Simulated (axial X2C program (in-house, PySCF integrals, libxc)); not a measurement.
**ZnNa⁻: relativistic diatomic calculation**

- system: ZnNa⁻, single determinant with Ω = 0.
- method: PBE0, two-component X2C with atomic mean-field Coulomb and Gaunt terms, Zn dyall-acv3z, Na dyall-av3z (cores contracted) (axial X2C program (in-house, PySCF integrals, libxc))

## Input
```
{"zs": [30, 11], "q": -1, "bas": ["dyall-acv3z", "dyall-av3z"], "levels": ["PBE0", "HF", "PBE"], "cc": true, "r0": 2.73, "thr": -1.0, "nmax": 90, "npts": 10, "nst": 2, "ntry": 6}
```

The line is the task of a batch: nuclear charges, charge, bases, the levels to run, a first guess of the distance and further settings. This report covers PBE0 with spin-orbit coupling. The log is that of the reference distance 3.735 Å, started from orbitals converged before.

Hardware: 1 thread of INTEL XEON PLATINUM @ 2.30GHz (Emerald Rapids), 24 GiB of memory available, shared host.

Launched within a batch (the task file carries these settings):
```bash
python <driver script> task.json out
```

## Output
```
two-component X2C + atomic mean field  PBE0
basis functions 200  fitting functions 1013  grid points 5089
iter        total energy     max residual
   1      -1957.582259873     2.28e-05
   2      -1957.582259877     1.03e-05
converged
one-electron -2830.03425142  Coulomb 912.52650705  exact exchange -21.11251063  xc functional -65.12800290  nuclear repulsion 46.75461301  atomic mean-field constant -0.58861498
```

## The points of the curve

```
R (Å)   E (hartree)  dipole (D; origin at the first atom, positive when the second is positive)  highest filled (eV)  lowest empty (eV)
3.511  −1957.582069                                                                      −14.82                 0.44               1.38
3.623  −1957.582226                                                                      −15.26                 0.43               1.39
3.735  −1957.582260                                                                      −15.72                 0.42               1.39
3.866  −1957.582205                                                                      −16.28                 0.41               1.39
3.997  −1957.582081                                                                      −16.85                 0.41               1.39
```

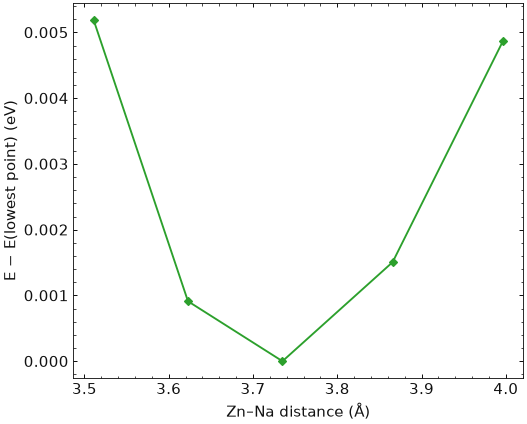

Fig. 1: Energy at 5 bond lengths, for one set of occupations held fixed; the line joins the points. A polynomial of degree 3 through 5 points gives rₑ = 3.721 Å, ωₑ = 54.15 cm⁻¹ and Bₑ = 0.07199 cm⁻¹. The minimum lies 0.17 eV below Zn + Na⁻, each computed as one determinant at the same level.

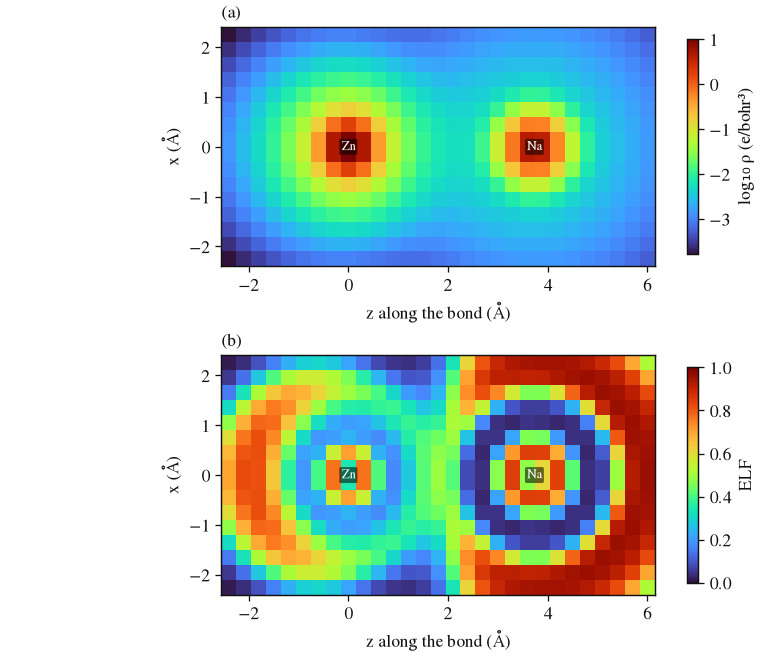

Fig. 2: (a) electron density on a logarithmic scale; (b) electron localisation function, in a plane that holds the axis, at 3.73 Å, on points 0.3 Å apart (one half computed, the other mirrored); the structure near the nuclei is finer than these points.

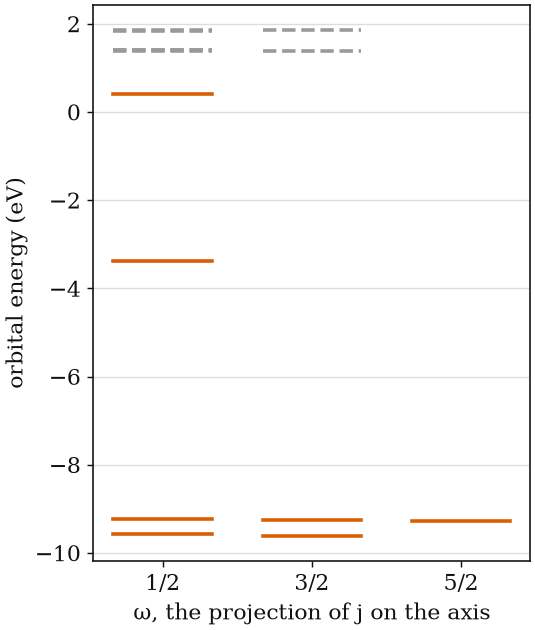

Fig. 3: Orbital energies near the frontier at 3.73 Å, filled (solid) and empty (dashed); the Kramers partners at −ω are degenerate and not drawn. The highest filled spinor (1/2; 61 % Na s, 30 % Zn p) lies at 0.42 eV, the lowest empty one (1/2; 98 % Na p) at 1.39 eV. A filled level above zero is held only by the finite basis .

## Results in brief

```
                 quantity                                      value
                  outcome  converged; a filled level lies above zero
           bond length rₑ                                    3.721 Å
                       ωₑ                                 54.15 cm⁻¹
    energy at the minimum                        −1957.58226 hartree
depth below the fragments                                    0.17 eV
                wall time                                      2.7 s
              peak memory                                    0.9 GiB
```

## Notes

The highest filled level (PBE0, up to 0.44 eV) lies above zero. That is common for anions, where the functional's self-interaction leaves the outer electrons unbound; only the finite basis holds them, so such levels depend on it. To bear in mind: 5 of the 10 points asked for were kept.
